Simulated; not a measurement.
# Geometry relaxation of C2H9BFN

The run: geometry relaxation of C2H9BFN. Method and program: RKS B3LYP-D4/cc-pVDZ.

The input holds or restrains some coordinates. It belongs to a series of runs on one base structure; here: pulled along the bonds that form and break, towards end A. Figures and captions count atoms from 1; the log counts them from 0 in places.

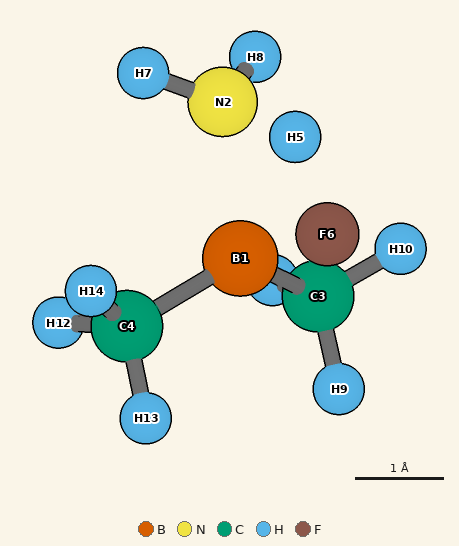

Figure 1. The structure as given in the input (ball-and-stick view, seen at a tilt; atoms are numbered from 1 in the order of the input).

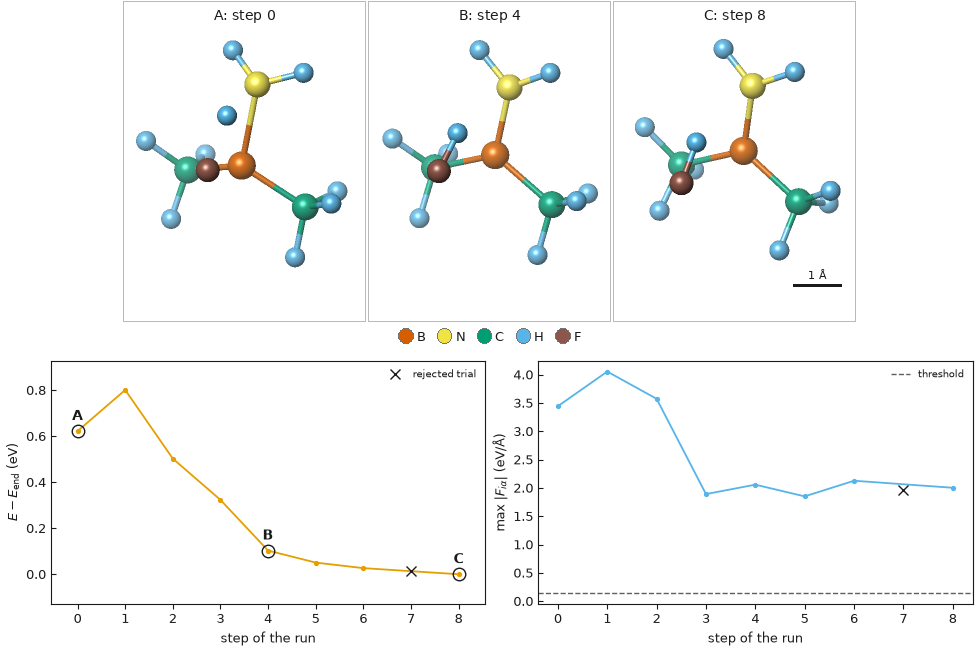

Figure 2. Frames of the restrained relaxation (ball-and-stick view, seen at a tilt) above the curves, on which the letters mark them (the first geometry is step 0 here and step 1 in the log).

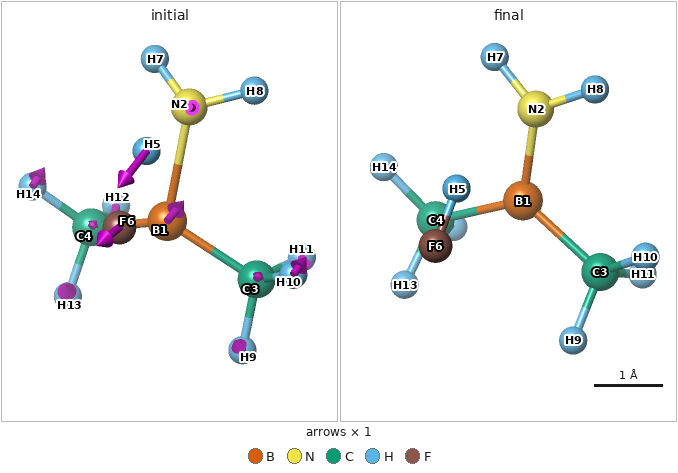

Figure 3. Before (left) and after (right) the restrained relaxation, at one scale (ball-and-stick view, seen at a tilt). The pink arrows give the displacements, at true length. The largest move after the best rigid fit is that of H5, 0.79 Å. Largest moves by element: H 0.79 Å, F 0.63 Å, B 0.50 Å, N 0.28 Å, C 0.16 Å. Among the contacts that change: B1–N2 1.802 → 1.483 Å, H5–F6 1.207 → 0.915 Å, C3–H11 1.089 → 1.108 Å, C3–H10 1.088 → 1.103 Å. New bonds form: H5–F6 (1.21 → 0.92 Å). Among the angles that change: N2–B1–C3 111.3° → 118.4°, B1–N2–H7 116.0° → 122.0°, N2–B1–C4 112.5° → 118.5°. Over 8 geometry steps the energy falls by 0.622 eV. Largest force component: 3.4 eV/Å at the start, 2 eV/Å at the end. The line search rejected the trial step at point 7 (counted from 0) and went back. (Atoms are counted from 1 in the order of the input.)

These pictures come from the run below.

The input:
```yaml
crystal:
  periodic: [false, false, false]
  atoms:
    - { symbol: B, position_ang: [-0.1813, 0.0399, 0.1101] }
    - { symbol: "N", position_ang: [1.4956, -0.4929, 0.4978] }
    - { symbol: C, position_ang: [-0.9873, -1.0975, -0.6426] }
    - { symbol: C, position_ang: [-0.2573, 1.5771, -0.2623] }
    - { symbol: H, position_ang: [0.7621, -0.4569, 1.6133] }
    - { symbol: F, position_ang: [-0.3907, -0.1364, 1.7699] }
    - { symbol: H, position_ang: [2.2136, 0.2017, 0.3909] }
    - { symbol: H, position_ang: [1.7705, -1.3832, 0.1233] }
    - { symbol: H, position_ang: [-2.0364, -0.8327, -0.7582] }
    - { symbol: H, position_ang: [-0.9492, -2.0478, -0.1148] }
    - { symbol: H, position_ang: [-0.5895, -1.2633, -1.6425] }
    - { symbol: H, position_ang: [0.1385, 1.7603, -1.2587] }
    - { symbol: H, position_ang: [-1.2866, 1.9295, -0.2596] }
    - { symbol: H, position_ang: [0.2979, 2.2023, 0.4333] }
basis:
  gaussian: { orbitals: cc-pVDZ }
hamiltonian:
  xc: b3lyp
  dispersion: d4
relax:
  f_tol: 0.15
  max_steps: 25
  restrain:
    - { distance: [0, 5], at: 2.71, k: 30.0 }
    - { distance: [4, 1], at: 2.32, k: 30.0 }
    - { distance: [0, 1], at: 1.55, k: 30.0 }
    - { distance: [4, 5], at: 0.88, k: 30.0 }
```

Launched with:
```bash
dft run input.yaml --threads 2 --pin off --max-ram 3072MiB --backend cpu --events-out ev --progress --plain --runs-dir out
```

Log:
```
The last accepted step is kept in [file] (removed where the run ends without a failure and the disk answers)
Engine: dft, x86_64-unknown-linux-gnu
Functional definition: B3LYP
  parameter a0 = 0.2
  parameter ax = 0.72
  parameter ac = 0.81
  exchange = (1 - a0 - ax)*slater_x + ax*b88_x + a0*exact_x
  correlation = (1 - ac)*vwn_rpa_c + ac*lyp_c
1225 factors; integrals over basis functions are off by at most 3.3e-4 eV
mean field evaluation 1: about -7093.3678 eV, gradient 7.5e1 eV
mean field evaluation 2: about -7087.2844 eV, gradient 8.7e1 eV
mean field evaluation 4: about -7105.5664 eV, gradient 4.1e0 eV
mean field evaluation 8: about -7105.6333 eV, gradient 1.1e-1 eV
mean field evaluation 16: about -7105.6334 eV, gradient 1.1e-5 eV
mean field -7105.63337126 eV, -261.1272100226 hartree, gradient 1.1e-5 eV, S^2 0.000000; 0 other end points of the search recorded, 0 dependent functions left out
the calculation of the forces begins
reference -7105.63360970 eV, -261.1272187852 hartree; 21, 21 occupied and 94, 94 virtual orbitals, 1225 factors
relax step   1: F+E_penalty+E_count = -7106.00334235 eV  Δ(F+E_penalty+E_count) = +0.000e0 eV  max|allowed force component| = 3.443e0 eV/Å  E_restraint = 32.93415437 eV  max|allowed force component, restraints' pulls added| = 2.875e1 eV/Å  Δτ_max = 0.0000 Å  (26 SCF iters, accepted)
  distance B 0 - F 5 = 1.6822 Å
  distance H 4 - N 1 = 1.3355 Å
  distance B 0 - N 1 = 1.8017 Å
  distance H 4 - F 5 = 1.2067 Å
these checks for a lower state are left out or cut short: starts, cluster_reference, orbital_swaps, neighbouring_geometries, increment
1225 factors; integrals over basis functions are off by at most 5.3e-4 eV
mean field -7105.45771260 eV, -261.1207546860 hartree, gradient 2.1e-5 eV, S^2 0.000000; 0 other end points of the search recorded, 0 dependent functions left out
[... from here on the field's lines of each further geometry are left out, up to the last ...]
relax step   2: F+E_penalty+E_count = -7105.82472763 eV  Δ(F+E_penalty+E_count) = +1.786e-1 eV  max|allowed force component| = 4.054e0 eV/Å  E_restraint = 15.34023473 eV  max|allowed force component, restraints' pulls added| = 1.974e1 eV/Å  Δτ_max = 0.1948 Å  (33 SCF iters, accepted)
relax step   3: F+E_penalty+E_count = -7106.12317923 eV  Δ(F+E_penalty+E_count) = -2.985e-1 eV  max|allowed force component| = 3.573e0 eV/Å  E_restraint = 4.34418821 eV  max|allowed force component, restraints' pulls added| = 1.193e1 eV/Å  Δτ_max = 0.1949 Å  (33 SCF iters, accepted)
relax step   4: F+E_penalty+E_count = -7106.30232147 eV  Δ(F+E_penalty+E_count) = -1.791e-1 eV  max|allowed force component| = 1.891e0 eV/Å  E_restraint = 0.22265187 eV  max|allowed force component, restraints' pulls added| = 3.210e0 eV/Å  Δτ_max = 0.1978 Å  (28 SCF iters, accepted)
relax step   5: F+E_penalty+E_count = -7106.52275420 eV  Δ(F+E_penalty+E_count) = -2.204e-1 eV  max|allowed force component| = 2.057e0 eV/Å  E_restraint = 0.09808867 eV  max|allowed force component, restraints' pulls added| = 1.092e0 eV/Å  Δτ_max = 0.1906 Å  (27 SCF iters, accepted)
relax step   6: F+E_penalty+E_count = -7106.57486125 eV  Δ(F+E_penalty+E_count) = -5.211e-2 eV  max|allowed force component| = 1.850e0 eV/Å  E_restraint = 0.08131107 eV  max|allowed force component, restraints' pulls added| = 3.679e-1 eV/Å  Δτ_max = 0.2000 Å  (28 SCF iters, accepted)
relax step   7: F+E_penalty+E_count = -7106.59894736 eV  Δ(F+E_penalty+E_count) = -2.409e-2 eV  max|allowed force component| = 2.126e0 eV/Å  E_restraint = 0.08371922 eV  max|allowed force component, restraints' pulls added| = 3.240e-1 eV/Å  Δτ_max = 0.1696 Å  (27 SCF iters, accepted)
relax step   8: F+E_penalty+E_count = -7106.60952861 eV  Δ(F+E_penalty+E_count) = -1.058e-2 eV  max|allowed force component| = 1.960e0 eV/Å  E_restraint = 0.10343690 eV  max|allowed force component, restraints' pulls added| = 1.666e0 eV/Å  Δτ_max = 0.1913 Å  (29 SCF iters, rejected (line search))
the calculation of the forces begins
reference -7106.27168486 eV, -261.1506676147 hartree; 21, 21 occupied and 94, 94 virtual orbitals, 1225 factors
relax step   9: F+E_penalty+E_count = -7106.62549522 eV  Δ(F+E_penalty+E_count) = -2.655e-2 eV  max|allowed force component| = 2.002e0 eV/Å  E_restraint = 0.08772031 eV  max|allowed force component, restraints' pulls added| = 6.631e-2 eV/Å  Δτ_max = 0.0956 Å  (28 SCF iters, accepted)
  distance B 0 - F 5 = 2.7134 Å
  distance H 4 - N 1 = 2.3105 Å
  distance B 0 - N 1 = 1.4830 Å
  distance H 4 - F 5 = 0.9154 Å
1225 factors; integrals over basis functions are off by at most 8.0e-4 eV
mean field -7106.27144170 eV, -261.1506586788 hartree, gradient 2.0e-5 eV, S^2 0.000000; 1 other end points of the search recorded, 0 dependent functions left out
the calculation of the forces begins
reference -7106.27168486 eV, -261.1506676147 hartree; 21, 21 occupied and 94, 94 virtual orbitals, 1225 factors
Total energy: -7106.62573838 eV, -261.1636788416 hartree
Atom 0 at     0.149234    -0.012253    -0.260887 Å, force     1.788112    -0.536122     0.496374 eV/Å
Atom 1 at     1.487974    -0.450902     0.202299 Å, force    -2.002299     0.574243    -0.378726 eV/Å
Atom 2 at    -0.873322    -1.111103    -0.742957 Å, force    -0.013734     0.023310     0.007427 eV/Å
Atom 3 at    -0.155565     1.534511    -0.327580 Å, force    -0.008294    -0.051191    -0.007746 eV/Å
Atom 4 at     0.187760    -0.289205     2.105326 Å, force     1.134899    -0.253474    -0.482331 eV/Å
Atom 5 at    -0.680461    -0.095611     2.321244 Å, force    -1.002606     0.207128     0.360661 eV/Å
Atom 6 at     2.245422     0.205064     0.354516 Å, force     0.024742     0.018487    -0.004599 eV/Å
Atom 7 at     1.795426    -1.414076     0.115998 Å, force    -0.001308     0.023329     0.014926 eV/Å
Atom 8 at    -1.911730    -0.851605    -0.474665 Å, force     0.044123    -0.033980    -0.013692 eV/Å
Atom 9 at    -0.658381    -2.121111    -0.354291 Å, force    -0.007529     0.002922    -0.022094 eV/Å
Atom 10 at    -0.842163    -1.175101    -1.848783 Å, force    -0.005429     0.010790     0.028906 eV/Å
Atom 11 at    -0.196523     1.864070    -1.385201 Å, force    -0.002704    -0.025369     0.064672 eV/Å
Atom 12 at    -1.144487     1.760149     0.109320 Å, force     0.066315     0.009200    -0.034896 eV/Å
Atom 13 at     0.596716     2.157273     0.185560 Å, force    -0.014288     0.030726    -0.028882 eV/Å
Dipole moment:     0.525416    -0.128182    -0.130466 e Å
```

Trajectory as extended XYZ (Å, eV, eV/Å), 9 frames, from step=1 to step=9:
```
14
Properties=species:S:1:pos:R:3:forces:R:3 step=1 energy=-7106.00334
B    -0.1813    0.0399    0.1101    1.6702  -0.5802   0.6554
N     1.4956   -0.4929    0.4978   -3.4431   0.8173   1.2782
C    -0.9873   -1.0975   -0.6426    0.3501   0.4265   0.4375
C    -0.2573    1.5771   -0.2623    0.0915  -0.6608   0.3287
H     0.7621   -0.4569    1.6133    1.2610  -0.1255  -1.5486
F    -0.3907   -0.1364    1.7699   -0.3507   0.1491  -0.3958
H     2.2136    0.2017    0.3909    0.4862   0.3697  -0.0693
H     1.7705   -1.3832    0.1233    0.2390  -0.5514  -0.1940
H    -2.0364   -0.8327   -0.7582   -0.5101   0.1464  -0.0379
H    -0.9492   -2.0478   -0.1148    0.0294  -0.4883   0.2527
H    -0.5895   -1.2633   -1.6425    0.2082  -0.0180  -0.5051
H     0.1385    1.7603   -1.2587    0.1970   0.0460  -0.5418
H    -1.2866    1.9295   -0.2596   -0.5270   0.1487   0.0010
H     0.2979    2.2023    0.4333    0.2983   0.3204   0.3390
14
Properties=species:S:1:pos:R:3:forces:R:3 step=2 energy=-7105.82473
B    -0.0940    0.0351   -0.0288    2.7569  -0.9005   0.7946
N     1.4933   -0.4701    0.3590   -4.0542   1.0998   0.7049
C    -0.9849   -1.0992   -0.6491    0.0896   0.2959   0.3594
C    -0.2537    1.5785   -0.2680   -0.0598  -0.4013   0.3457
H     0.6379   -0.4443    1.7628   -1.4132   0.5374  -0.6014
F    -0.3877   -0.1622    1.9420    1.6671  -0.4870  -0.1709
H     2.2317    0.2079    0.3804    0.5050   0.3451  -0.2237
H     1.7841   -1.3953    0.1099    0.2958  -0.5326  -0.3528
H    -2.0396   -0.8296   -0.7574   -0.2300   0.1707   0.0027
H    -0.9474   -2.0508   -0.1120    0.1397  -0.2340   0.1432
H    -0.5901   -1.2670   -1.6506    0.1151  -0.2025  -0.5904
H     0.1401    1.7658   -1.2657    0.2098   0.2523  -0.5637
H    -1.2909    1.9278   -0.2590   -0.2812  -0.0526  -0.0118
H     0.3012    2.2036    0.4364    0.2595   0.1094   0.1641
14
Properties=species:S:1:pos:R:3:forces:R:3 step=3 energy=-7106.12318
B     0.0029    0.0289   -0.1764    2.7063  -0.9805   1.6264
N     1.4885   -0.4454    0.2133   -3.5728   1.1468  -0.3736
C    -0.9831   -1.0972   -0.6492    0.2686   0.2276  -0.1075
C    -0.2527    1.5757   -0.2677    0.1566  -0.3278  -0.1032
H     0.5114   -0.4298    1.9105    0.7758  -0.1344  -0.6019
F    -0.3692   -0.1916    2.1020   -0.8792   0.1530   0.7257
H     2.2379    0.2133    0.3775    0.1160   0.0724  -0.1690
H     1.7874   -1.4032    0.1049    0.1048  -0.1552  -0.1718
H    -2.0406   -0.8263   -0.7564   -0.0329   0.2634   0.0649
H    -0.9443   -2.0516   -0.1102    0.2336  -0.0652   0.1103
H    -0.5910   -1.2715   -1.6567   -0.1083  -0.4255  -0.6064
H     0.1417    1.7711   -1.2705    0.1349   0.5336  -0.4800
H    -1.2934    1.9247   -0.2587   -0.1550  -0.2716   0.0055
H     0.3045    2.2029    0.4377    0.2515  -0.0366   0.0806
14
Properties=species:S:1:pos:R:3:forces:R:3 step=4 energy=-7106.30232
B     0.0825    0.0208   -0.2717    1.2282  -0.5871   1.8250
N     1.4795   -0.4154    0.0495   -1.4952   0.3477   0.1502
C    -0.9666   -1.0919   -0.6621    0.3559   0.0636  -0.4615
C    -0.2396    1.5660   -0.2804    0.3116  -0.1336  -0.4410
H     0.4380   -0.4287    2.0496    1.8724  -0.4315  -0.8665
F    -0.4012   -0.2119    2.2961   -1.8906   0.4434   0.8401
H     2.2218    0.2159    0.3729   -0.4528  -0.1818  -0.3612
H     1.7737   -1.3989    0.1032   -0.2786   0.5306  -0.2181
H    -2.0280   -0.8106   -0.7511    0.1725   0.2801   0.0990
H    -0.9290   -2.0443   -0.1102    0.2440   0.0625   0.0548
H    -0.6018   -1.2960   -1.6833   -0.2826  -0.4615  -0.4031
H     0.1459    1.8013   -1.2881    0.0094   0.5873  -0.2361
H    -1.2899    1.9007   -0.2585    0.0163  -0.4029   0.0171
H     0.3147    2.1931    0.4341    0.1895  -0.1168   0.0012
14
Properties=species:S:1:pos:R:3:forces:R:3 step=5 energy=-7106.52275
B     0.0584    0.0118   -0.1689    2.0569  -0.4649  -0.6999
N     1.4628   -0.4121    0.0648   -1.9277   0.5310   0.4822
C    -0.9367   -1.0992   -0.6993   -0.0049   0.0480   0.0915
C    -0.2068    1.5644   -0.3120   -0.0476  -0.0608   0.0984
H     0.3660   -0.4142    2.0938    0.4950  -0.0818  -0.3729
F    -0.4560   -0.2258    2.4782   -0.3528   0.0731   0.1800
H     2.2229    0.2224    0.2865   -0.1098   0.1328  -0.0646
H     1.7758   -1.3749    0.0371   -0.1173  -0.1158  -0.0819
H    -1.9902   -0.7775   -0.7377    0.0507   0.0137   0.0275
H    -0.8944   -2.0431   -0.1325    0.0286  -0.0615   0.0119
H    -0.6291   -1.3403   -1.7407   -0.0827   0.0377   0.1505
H     0.1498    1.8569   -1.3244   -0.0835  -0.0364   0.1387
H    -1.2711    1.8460   -0.2535    0.0388  -0.0475   0.0165
H     0.3483    2.1857    0.4084    0.0563   0.0323   0.0223
14
Properties=species:S:1:pos:R:3:forces:R:3 step=6 energy=-7106.57486
B     0.1211    0.0039   -0.1967    1.4459  -0.5096   0.4617
N     1.4718   -0.4327    0.2389   -1.8501   0.5504  -0.5314
C    -0.8950   -1.1025   -0.6858   -0.0223  -0.0364  -0.1381
C    -0.1632    1.5505   -0.3195    0.0827   0.0246  -0.0503
H     0.2240   -0.4007    2.1816    1.3471  -0.2803  -0.5441
F    -0.6388   -0.2018    2.4008   -1.1847   0.2696   0.3601
H     2.2266    0.2445    0.2129    0.0726   0.0412   0.1243
H     1.7858   -1.3558   -0.0441    0.0292  -0.0850   0.1551
H    -1.9578   -0.8338   -0.5702    0.0632   0.0948   0.0488
H    -0.7585   -2.1021   -0.2375    0.1059   0.0632   0.0250
H    -0.7312   -1.2278   -1.7779   -0.0343  -0.0072   0.0518
H     0.0216    1.8209   -1.3797   -0.0347   0.0314   0.0102
H    -1.2030    1.8404   -0.1072   -0.0566  -0.0814   0.0197
H     0.4964    2.1973    0.2844    0.0360  -0.0754   0.0071
14
Properties=species:S:1:pos:R:3:forces:R:3 step=7 energy=-7106.59895
B     0.1752   -0.0055   -0.2420    1.7379  -0.5716   0.4859
N     1.5242   -0.4406    0.1979   -2.1264   0.7001  -0.3892
C    -0.8747   -1.0801   -0.6971   -0.2149  -0.2882  -0.0635
C    -0.1618    1.5246   -0.3335    0.0573   0.2747   0.0640
H     0.1444   -0.3362    2.0538    1.2540  -0.2234  -0.4809
F    -0.7167   -0.1834    2.3193   -1.0597   0.1886   0.4037
H     2.2931    0.2125    0.2969   -0.0062   0.0428   0.0491
H     1.8272   -1.4011    0.1001    0.0250  -0.1148  -0.0034
H    -1.9115   -0.7831   -0.4246    0.3240  -0.1301  -0.1097
H    -0.6893   -2.0997   -0.3012   -0.0465   0.1732  -0.1072
H    -0.8399   -1.1497   -1.8090   -0.0588  -0.0058   0.2180
H    -0.1244    1.8254   -1.4024   -0.0562   0.0118   0.1256
H    -1.1893    1.7385    0.0276    0.2586  -0.0305  -0.1111
H     0.5434    2.1786    0.2140   -0.0880  -0.0268  -0.0814
14
Properties=species:S:1:pos:R:3:forces:R:3 step=8 energy=-7106.60953 accepted=F
B     0.1327    0.0036   -0.2532    1.9598  -0.6091   0.6735
N     1.4755   -0.4338    0.2201   -1.7241   0.3706  -0.4204
C    -0.8894   -1.0926   -0.7296   -0.1523  -0.0998  -0.0655
C    -0.1664    1.5439   -0.3550   -0.0536   0.1289  -0.0116
H     0.2629   -0.4183    2.1795    0.1033   0.0508  -0.3377
F    -0.6174   -0.1494    2.3370   -0.0336  -0.0306   0.1530
H     2.2406    0.2263    0.3565   -0.1846  -0.1535  -0.0467
H     1.7889   -1.4026    0.1198   -0.1028   0.3686   0.0256
H    -1.9323   -0.8150   -0.4785    0.1735  -0.0882  -0.0601
H    -0.6928   -2.1039   -0.3268   -0.0168   0.0992  -0.0430
H    -0.8400   -1.1719   -1.8375   -0.0359   0.0221   0.1365
H    -0.1006    1.8524   -1.4193   -0.0388  -0.0174   0.0825
H    -1.1964    1.7768   -0.0233    0.1559   0.0053  -0.0511
H     0.5346    2.1843    0.2103   -0.0500  -0.0468  -0.0350
14
Properties=species:S:1:pos:R:3:forces:R:3 step=9 energy=-7106.62550
B     0.1492   -0.0123   -0.2609    1.7881  -0.5361   0.4964
N     1.4880   -0.4509    0.2023   -2.0023   0.5742  -0.3787
C    -0.8733   -1.1111   -0.7430   -0.0137   0.0233   0.0074
C    -0.1556    1.5345   -0.3276   -0.0083  -0.0512  -0.0077
H     0.1878   -0.2892    2.1053    1.1349  -0.2535  -0.4823
F    -0.6805   -0.0956    2.3212   -1.0026   0.2071   0.3607
H     2.2454    0.2051    0.3545    0.0247   0.0185  -0.0046
H     1.7954   -1.4141    0.1160   -0.0013   0.0233   0.0149
H    -1.9117   -0.8516   -0.4747    0.0441  -0.0340  -0.0137
H    -0.6584   -2.1211   -0.3543   -0.0075   0.0029  -0.0221
H    -0.8422   -1.1751   -1.8488   -0.0054   0.0108   0.0289
H    -0.1965    1.8641   -1.3852   -0.0027  -0.0254   0.0647
H    -1.1445    1.7601    0.1093    0.0663   0.0092  -0.0349
H     0.5967    2.1573    0.1856   -0.0143   0.0307  -0.0289
```

Key numbers:

```csv
quantity,value
outcome,converged under the restraints of the input
total energy,−7106.6257 eV
mean-field energy,−7106.2717 eV
"largest force (length of the vector) at the end, held atoms and coordinates included",2.117 eV/Å
hardware,"2 threads of Intel Xeon @ 2.50GHz (Skylake/Cascade Lake), 16 GiB of memory available, shared host"
wall time,38 s (CPU time 73 s)
peak memory,0.27 GiB
```
